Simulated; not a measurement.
## Molecular dynamics, with input and output: CH$_{12}$Si$_{4}$ (part 1 of 4)

The run: molecular dynamics of CH$_{12}$Si$_{4}$. Method and program: RKS PBE0/STO-3G.

It belongs to a series of runs on one base structure; here: dynamics from the start. Figures and captions count atoms from 1; the log counts them from 0 in places.

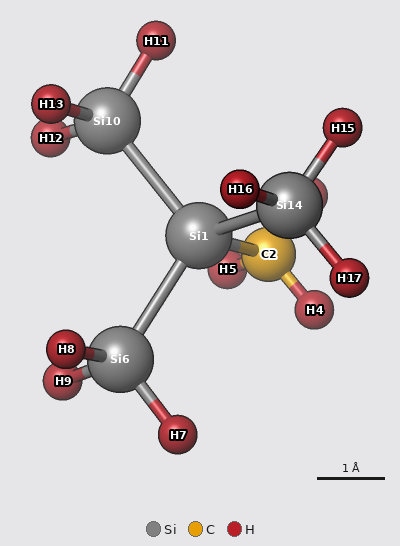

Fig. 1: The input geometry (ball-and-stick view, seen at a tilt; atoms are numbered from 1 in the order of the input). Bond lengths as drawn: C–H 1.09 Å, C–Si 1.89 Å, H–Si 1.44 Å and Si–Si 2.25 Å.

### The input
```yaml
crystal:
  periodic: [false, false, false]
  atoms:
    - { symbol: Si, position_ang: [0.001507, -0.007011, -0.022675] }
    - { symbol: C, position_ang: [0.028829, -0.16306, 1.856336] }
    - { symbol: H, position_ang: [-0.983871, -0.227894, 2.26726] }
    - { symbol: H, position_ang: [0.570348, -1.059335, 2.175758] }
    - { symbol: H, position_ang: [0.517309, 0.698798, 2.322371] }
    - { symbol: Si, position_ang: [2.123794, 0.118305, -0.761187] }
    - { symbol: H, position_ang: [2.880922, -1.055358, -0.39452] }
    - { symbol: H, position_ang: [2.169964, 0.232608, -2.199799] }
    - { symbol: H, position_ang: [2.806062, 1.26667, -0.21264] }
    - { symbol: Si, position_ang: [-1.128915, 1.860857, -0.568994] }
    - { symbol: H, position_ang: [-2.494401, 1.808288, -0.102046] }
    - { symbol: H, position_ang: [-0.515929, 3.034664, 0.006876] }
    - { symbol: H, position_ang: [-1.16671, 2.04863, -2.000157] }
    - { symbol: Si, position_ang: [-1.020757, -1.821427, -0.875812] }
    - { symbol: H, position_ang: [-2.373138, -1.94578, -0.3838] }
    - { symbol: H, position_ang: [-1.087796, -1.753577, -2.316993] }
    - { symbol: H, position_ang: [-0.31782, -3.035281, -0.530979] }
basis:
  gaussian: { orbitals: STO-3G }
hamiltonian:
  xc: pbe0
md:
  timestep: 0.5
  n_steps: 250
  ensemble: nve
  temperature: 500.0
  initial_velocities: maxwell_boltzmann
  seed: 274658
```

Hardware: 1 thread of Arm Neoverse V1, 24 GiB of memory available, shared host.

Command:
```bash
dft run input.yaml --threads 1 --pin off --max-ram 2048MiB --backend cpu --events-out ev --progress --plain --runs-dir out
```

### Log
```
Engine: dft, aarch64-unknown-linux-gnu
Functional definition: PBE0
  parameter a = 0.25
  parameter kappa = 0.804
  parameter beta = 0.06672455060314922
  exchange = (1 - a)*pbe_x(kappa = kappa, mu = beta*pi^2/3) + a*exact_x
  correlation = pbe_c(beta = beta)
699 factors; integrals over basis functions are off by at most 1.6e-5 eV
mean field evaluation 1: about -32351.0912 eV, gradient 2.0e1 eV
mean field evaluation 2: about -32351.9281 eV, gradient 1.3e1 eV
mean field evaluation 4: about -32352.5667 eV, gradient 3.4e-1 eV
mean field evaluation 8: about -32352.5110 eV, gradient 4.5e-4 eV
mean field -32352.51095121 eV, -1188.9328481374 hartree, gradient 3.6e-6 eV, S^2 0.000000; 0 other end points of the search recorded, 0 dependent functions left out
the calculation of the forces begins
reference -32352.51097289 eV, -1188.9328489342 hartree; 37, 37 occupied and 16, 16 virtual orbitals, 699 factors
md step     0: t =     0.00 fs  T =   500.0 K  F+E_penalty+E_count = -32352.51095121 eV  E_kin = 0.969450 eV  conserved = -32351.54150122 eV  (19 SCF iters)
these checks for a lower state are left out or cut short: starts, cluster_reference, orbital_swaps, neighbouring_geometries, increment
699 factors; integrals over basis functions are off by at most 1.7e-5 eV
mean field evaluation 16: about -32352.4825 eV, gradient 3.9e-5 eV
mean field -32352.48247433 eV, -1188.9318016313 hartree, gradient 1.6e-5 eV, S^2 0.000000; 0 other end points of the search recorded, 0 dependent functions left out
the calculation of the forces begins
reference -32352.48249603 eV, -1188.9318024289 hartree; 37, 37 occupied and 16, 16 virtual orbitals, 699 factors
md step     1: t =     0.50 fs  T =   485.6 K  F+E_penalty+E_count = -32352.48247433 eV  E_kin = 0.941620 eV  conserved = -32351.54085461 eV  (23 SCF iters)
[... from here on the SCF iterations and repeated set-up lines of each step are left out, up to the last step ...]
md step     2: t =     1.00 fs  T =   447.0 K  F+E_penalty+E_count = -32352.40626412 eV  E_kin = 0.866778 eV  conserved = -32351.53948655 eV  (23 SCF iters)
md step     3: t =     1.50 fs  T =   394.8 K  F+E_penalty+E_count = -32352.30326099 eV  E_kin = 0.765427 eV  conserved = -32351.53783418 eV  (23 SCF iters)
md step     4: t =     2.00 fs  T =   341.8 K  F+E_penalty+E_count = -32352.19909252 eV  E_kin = 0.662718 eV  conserved = -32351.53637407 eV  (22 SCF iters)
md step     5: t =     2.50 fs  T =   299.7 K  F+E_penalty+E_count = -32352.11658076 eV  E_kin = 0.581100 eV  conserved = -32351.53548124 eV  (22 SCF iters)
md step     6: t =     3.00 fs  T =   275.7 K  F+E_penalty+E_count = -32352.06980755 eV  E_kin = 0.534486 eV  conserved = -32351.53532115 eV  (22 SCF iters)
md step     7: t =     3.50 fs  T =   271.1 K  F+E_penalty+E_count = -32352.06142081 eV  E_kin = 0.525593 eV  conserved = -32351.53582793 eV  (22 SCF iters)
md step     8: t =     4.00 fs  T =   282.0 K  F+E_penalty+E_count = -32352.08359340 eV  E_kin = 0.546831 eV  conserved = -32351.53676199 eV  (23 SCF iters)
md step     9: t =     4.50 fs  T =   301.1 K  F+E_penalty+E_count = -32352.12171078 eV  E_kin = 0.583889 eV  conserved = -32351.53782175 eV  (23 SCF iters)
md step    10: t =     5.00 fs  T =   320.0 K  F+E_penalty+E_count = -32352.15912423 eV  E_kin = 0.620387 eV  conserved = -32351.53873751 eV  (23 SCF iters)
md step    11: t =     5.50 fs  T =   331.2 K  F+E_penalty+E_count = -32352.18147337 eV  E_kin = 0.642145 eV  conserved = -32351.53932814 eV  (23 SCF iters)
md step    12: t =     6.00 fs  T =   330.1 K  F+E_penalty+E_count = -32352.17962528 eV  E_kin = 0.640101 eV  conserved = -32351.53952404 eV  (23 SCF iters)
md step    13: t =     6.50 fs  T =   315.4 K  F+E_penalty+E_count = -32352.15082170 eV  E_kin = 0.611462 eV  conserved = -32351.53935987 eV  (24 SCF iters)
md step    14: t =     7.00 fs  T =   288.4 K  F+E_penalty+E_count = -32352.09815564 eV  E_kin = 0.559227 eV  conserved = -32351.53892911 eV  (23 SCF iters)
md step    15: t =     7.50 fs  T =   253.1 K  F+E_penalty+E_count = -32352.02909392 eV  E_kin = 0.490779 eV  conserved = -32351.53831511 eV  (23 SCF iters)
md step    16: t =     8.00 fs  T =   214.8 K  F+E_penalty+E_count = -32351.95403031 eV  E_kin = 0.416454 eV  conserved = -32351.53757629 eV  (21 SCF iters)
md step    17: t =     8.50 fs  T =   179.7 K  F+E_penalty+E_count = -32351.88515846 eV  E_kin = 0.348358 eV  conserved = -32351.53680003 eV  (23 SCF iters)
md step    18: t =     9.00 fs  T =   154.1 K  F+E_penalty+E_count = -32351.83491064 eV  E_kin = 0.298742 eV  conserved = -32351.53616868 eV  (18 SCF iters)
md step    19: t =     9.50 fs  T =   143.0 K  F+E_penalty+E_count = -32351.81315043 eV  E_kin = 0.277239 eV  conserved = -32351.53591170 eV  (19 SCF iters)
md step    20: t =    10.00 fs  T =   148.4 K  F+E_penalty+E_count = -32351.82380214 eV  E_kin = 0.287639 eV  conserved = -32351.53616304 eV  (18 SCF iters)
md step    21: t =    10.50 fs  T =   168.2 K  F+E_penalty+E_count = -32351.86292890 eV  E_kin = 0.326065 eV  conserved = -32351.53686395 eV  (18 SCF iters)
md step    22: t =    11.00 fs  T =   197.0 K  F+E_penalty+E_count = -32351.91966978 eV  E_kin = 0.381896 eV  conserved = -32351.53777374 eV  (24 SCF iters)
md step    23: t =    11.50 fs  T =   227.4 K  F+E_penalty+E_count = -32351.97960868 eV  E_kin = 0.440959 eV  conserved = -32351.53864970 eV  (24 SCF iters)
md step    24: t =    12.00 fs  T =   252.3 K  F+E_penalty+E_count = -32352.02856622 eV  E_kin = 0.489255 eV  conserved = -32351.53931096 eV  (23 SCF iters)
md step    25: t =    12.50 fs  T =   266.1 K  F+E_penalty+E_count = -32352.05553646 eV  E_kin = 0.515885 eV  conserved = -32351.53965136 eV  (23 SCF iters)
md step    26: t =    13.00 fs  T =   265.6 K  F+E_penalty+E_count = -32352.05453043 eV  E_kin = 0.514931 eV  conserved = -32351.53959938 eV  (23 SCF iters)
md step    27: t =    13.50 fs  T =   250.9 K  F+E_penalty+E_count = -32352.02572176 eV  E_kin = 0.486566 eV  conserved = -32351.53915554 eV  (23 SCF iters)
md step    28: t =    14.00 fs  T =   225.6 K  F+E_penalty+E_count = -32351.97573089 eV  E_kin = 0.437369 eV  conserved = -32351.53836201 eV  (24 SCF iters)
md step    29: t =    14.50 fs  T =   195.7 K  F+E_penalty+E_count = -32351.91685860 eV  E_kin = 0.379503 eV  conserved = -32351.53735573 eV  (23 SCF iters)
md step    30: t =    15.00 fs  T =   169.4 K  F+E_penalty+E_count = -32351.86489134 eV  E_kin = 0.328544 eV  conserved = -32351.53634706 eV  (23 SCF iters)
md step    31: t =    15.50 fs  T =   154.8 K  F+E_penalty+E_count = -32351.83570497 eV  E_kin = 0.300115 eV  conserved = -32351.53559005 eV  (19 SCF iters)
md step    32: t =    16.00 fs  T =   157.7 K  F+E_penalty+E_count = -32351.84118224 eV  E_kin = 0.305853 eV  conserved = -32351.53532941 eV  (17 SCF iters)
md step    33: t =    16.50 fs  T =   180.3 K  F+E_penalty+E_count = -32351.88534614 eV  E_kin = 0.349631 eV  conserved = -32351.53571500 eV  (19 SCF iters)
md step    34: t =    17.00 fs  T =   219.4 K  F+E_penalty+E_count = -32351.96203901 eV  E_kin = 0.425320 eV  conserved = -32351.53671860 eV  (23 SCF iters)
md step    35: t =    17.50 fs  T =   266.8 K  F+E_penalty+E_count = -32352.05545327 eV  E_kin = 0.517341 eV  conserved = -32351.53811223 eV  (23 SCF iters)
md step    36: t =    18.00 fs  T =   311.7 K  F+E_penalty+E_count = -32352.14384840 eV  E_kin = 0.604345 eV  conserved = -32351.53950340 eV  (21 SCF iters)
md step    37: t =    18.50 fs  T =   343.0 K  F+E_penalty+E_count = -32352.20551893 eV  E_kin = 0.665009 eV  conserved = -32351.54051021 eV  (23 SCF iters)
md step    38: t =    19.00 fs  T =   352.8 K  F+E_penalty+E_count = -32352.22494721 eV  E_kin = 0.684113 eV  conserved = -32351.54083398 eV  (23 SCF iters)
md step    39: t =    19.50 fs  T =   339.0 K  F+E_penalty+E_count = -32352.19755132 eV  E_kin = 0.657218 eV  conserved = -32351.54033326 eV  (23 SCF iters)
md step    40: t =    20.00 fs  T =   305.7 K  F+E_penalty+E_count = -32352.13182109 eV  E_kin = 0.592743 eV  conserved = -32351.53907818 eV  (23 SCF iters)
md step    41: t =    20.50 fs  T =   263.4 K  F+E_penalty+E_count = -32352.04801706 eV  E_kin = 0.510634 eV  conserved = -32351.53738330 eV  (23 SCF iters)
md step    42: t =    21.00 fs  T =   225.5 K  F+E_penalty+E_count = -32351.97302833 eV  E_kin = 0.437256 eV  conserved = -32351.53577249 eV  (22 SCF iters)
md step    43: t =    21.50 fs  T =   204.9 K  F+E_penalty+E_count = -32351.93211961 eV  E_kin = 0.397299 eV  conserved = -32351.53482070 eV  (22 SCF iters)
md step    44: t =    22.00 fs  T =   209.0 K  F+E_penalty+E_count = -32351.94008116 eV  E_kin = 0.405185 eV  conserved = -32351.53489613 eV  (23 SCF iters)
md step    45: t =    22.50 fs  T =   237.0 K  F+E_penalty+E_count = -32351.99556927 eV  E_kin = 0.459570 eV  conserved = -32351.53599976 eV  (22 SCF iters)
md step    46: t =    23.00 fs  T =   280.4 K  F+E_penalty+E_count = -32352.08141606 eV  E_kin = 0.543722 eV  conserved = -32351.53769369 eV  (23 SCF iters)
md step    47: t =    23.50 fs  T =   325.9 K  F+E_penalty+E_count = -32352.17122179 eV  E_kin = 0.631878 eV  conserved = -32351.53934361 eV  (23 SCF iters)
md step    48: t =    24.00 fs  T =   360.4 K  F+E_penalty+E_count = -32352.23909590 eV  E_kin = 0.698708 eV  conserved = -32351.54038770 eV  (23 SCF iters)
md step    49: t =    24.50 fs  T =   375.4 K  F+E_penalty+E_count = -32352.26835433 eV  E_kin = 0.727803 eV  conserved = -32351.54055094 eV  (23 SCF iters)
md step    50: t =    25.00 fs  T =   369.3 K  F+E_penalty+E_count = -32352.25587802 eV  E_kin = 0.715971 eV  conserved = -32351.53990738 eV  (23 SCF iters)
md step    51: t =    25.50 fs  T =   346.7 K  F+E_penalty+E_count = -32352.21110871 eV  E_kin = 0.672313 eV  conserved = -32351.53879550 eV  (24 SCF iters)
md step    52: t =    26.00 fs  T =   316.3 K  F+E_penalty+E_count = -32352.15091665 eV  E_kin = 0.613272 eV  conserved = -32351.53764450 eV  (23 SCF iters)
md step    53: t =    26.50 fs  T =   286.9 K  F+E_penalty+E_count = -32352.09301314 eV  E_kin = 0.556224 eV  conserved = -32351.53678888 eV  (24 SCF iters)
md step    54: t =    27.00 fs  T =   265.3 K  F+E_penalty+E_count = -32352.05072614 eV  E_kin = 0.514357 eV  conserved = -32351.53636916 eV  (23 SCF iters)
md step    55: t =    27.50 fs  T =   255.0 K  F+E_penalty+E_count = -32352.03070083 eV  E_kin = 0.494352 eV  conserved = -32351.53634845 eV  (20 SCF iters)
md step    56: t =    28.00 fs  T =   256.2 K  F+E_penalty+E_count = -32352.03334614 eV  E_kin = 0.496750 eV  conserved = -32351.53659625 eV  (23 SCF iters)
md step    57: t =    28.50 fs  T =   267.1 K  F+E_penalty+E_count = -32352.05481300 eV  E_kin = 0.517834 eV  conserved = -32351.53697863 eV  (23 SCF iters)
md step    58: t =    29.00 fs  T =   284.6 K  F+E_penalty+E_count = -32352.08918960 eV  E_kin = 0.551817 eV  conserved = -32351.53737248 eV  (23 SCF iters)
md step    59: t =    29.50 fs  T =   305.6 K  F+E_penalty+E_count = -32352.13019473 eV  E_kin = 0.592444 eV  conserved = -32351.53775043 eV  (22 SCF iters)
md step    60: t =    30.00 fs  T =   326.8 K  F+E_penalty+E_count = -32352.17171844 eV  E_kin = 0.633571 eV  conserved = -32351.53814748 eV  (23 SCF iters)
md step    61: t =    30.50 fs  T =   344.9 K  F+E_penalty+E_count = -32352.20737687 eV  E_kin = 0.668759 eV  conserved = -32351.53861811 eV  (24 SCF iters)
md step    62: t =    31.00 fs  T =   356.2 K  F+E_penalty+E_count = -32352.22979918 eV  E_kin = 0.690644 eV  conserved = -32351.53915470 eV  (22 SCF iters)
md step    63: t =    31.50 fs  T =   356.5 K  F+E_penalty+E_count = -32352.23089478 eV  E_kin = 0.691273 eV  conserved = -32351.53962129 eV  (22 SCF iters)
md step    64: t =    32.00 fs  T =   342.6 K  F+E_penalty+E_count = -32352.20399967 eV  E_kin = 0.664222 eV  conserved = -32351.53977805 eV  (23 SCF iters)
md step    65: t =    32.50 fs  T =   313.6 K  F+E_penalty+E_count = -32352.14749750 eV  E_kin = 0.608093 eV  conserved = -32351.53940464 eV  (23 SCF iters)
md step    66: t =    33.00 fs  T =   273.2 K  F+E_penalty+E_count = -32352.06807115 eV  E_kin = 0.529628 eV  conserved = -32351.53844277 eV  (24 SCF iters)
md step    67: t =    33.50 fs  T =   229.1 K  F+E_penalty+E_count = -32351.98130943 eV  E_kin = 0.444194 eV  conserved = -32351.53711575 eV  (24 SCF iters)
md step    68: t =    34.00 fs  T =   192.0 K  F+E_penalty+E_count = -32351.90818955 eV  E_kin = 0.372316 eV  conserved = -32351.53587398 eV  (22 SCF iters)
md step    69: t =    34.50 fs  T =   171.7 K  F+E_penalty+E_count = -32351.86811521 eV  E_kin = 0.332892 eV  conserved = -32351.53522284 eV  (22 SCF iters)
md step    70: t =    35.00 fs  T =   173.1 K  F+E_penalty+E_count = -32351.87119177 eV  E_kin = 0.335713 eV  conserved = -32351.53547860 eV  (22 SCF iters)
md step    71: t =    35.50 fs  T =   194.3 K  F+E_penalty+E_count = -32351.91339263 eV  E_kin = 0.376794 eV  conserved = -32351.53659898 eV  (24 SCF iters)
md step    72: t =    36.00 fs  T =   226.4 K  F+E_penalty+E_count = -32351.97720190 eV  E_kin = 0.439018 eV  conserved = -32351.53818347 eV  (24 SCF iters)
md step    73: t =    36.50 fs  T =   256.9 K  F+E_penalty+E_count = -32352.03769985 eV  E_kin = 0.498037 eV  conserved = -32351.53966276 eV  (21 SCF iters)
md step    74: t =    37.00 fs  T =   273.8 K  F+E_penalty+E_count = -32352.07133088 eV  E_kin = 0.530784 eV  conserved = -32351.54054645 eV  (23 SCF iters)
md step    75: t =    37.50 fs  T =   269.8 K  F+E_penalty+E_count = -32352.06361097 eV  E_kin = 0.523019 eV  conserved = -32351.54059148 eV  (23 SCF iters)
md step    76: t =    38.00 fs  T =   244.1 K  F+E_penalty+E_count = -32352.01313499 eV  E_kin = 0.473300 eV  conserved = -32351.53983475 eV  (24 SCF iters)
md step    77: t =    38.50 fs  T =   202.5 K  F+E_penalty+E_count = -32351.93123653 eV  E_kin = 0.392716 eV  conserved = -32351.53852057 eV  (24 SCF iters)
md step    78: t =    39.00 fs  T =   155.3 K  F+E_penalty+E_count = -32351.83816961 eV  E_kin = 0.301139 eV  conserved = -32351.53703029 eV  (24 SCF iters)
md step    79: t =    39.50 fs  T =   114.2 K  F+E_penalty+E_count = -32351.75713750 eV  E_kin = 0.221362 eV  conserved = -32351.53577567 eV  (23 SCF iters)
md step    80: t =    40.00 fs  T =    89.1 K  F+E_penalty+E_count = -32351.70777461 eV  E_kin = 0.172680 eV  conserved = -32351.53509486 eV  (19 SCF iters)
md step    81: t =    40.50 fs  T =    85.4 K  F+E_penalty+E_count = -32351.70078677 eV  E_kin = 0.165637 eV  conserved = -32351.53514951 eV  (18 SCF iters)
md step    82: t =    41.00 fs  T =   102.9 K  F+E_penalty+E_count = -32351.73537141 eV  E_kin = 0.199485 eV  conserved = -32351.53588649 eV  (18 SCF iters)
md step    83: t =    41.50 fs  T =   135.7 K  F+E_penalty+E_count = -32351.80013982 eV  E_kin = 0.263114 eV  conserved = -32351.53702561 eV  (19 SCF iters)
md step    84: t =    42.00 fs  T =   174.8 K  F+E_penalty+E_count = -32351.87719102 eV  E_kin = 0.338957 eV  conserved = -32351.53823379 eV  (24 SCF iters)
md step    85: t =    42.50 fs  T =   210.6 K  F+E_penalty+E_count = -32351.94750721 eV  E_kin = 0.408315 eV  conserved = -32351.53919234 eV  (24 SCF iters)
md step    86: t =    43.00 fs  T =   235.4 K  F+E_penalty+E_count = -32351.99604105 eV  E_kin = 0.456348 eV  conserved = -32351.53969338 eV  (24 SCF iters)
md step    87: t =    43.50 fs  T =   245.2 K  F+E_penalty+E_count = -32352.01508410 eV  E_kin = 0.475411 eV  conserved = -32351.53967271 eV  (24 SCF iters)
md step    88: t =    44.00 fs  T =   240.4 K  F+E_penalty+E_count = -32352.00529857 eV  E_kin = 0.466093 eV  conserved = -32351.53920553 eV  (23 SCF iters)
```

Timing: the PBE0/STO-3G dynamics run behind this (17 atoms in its input) took 20 min on one thread of Arm Neoverse V1. The machine was shared with other jobs. The program was a development build.
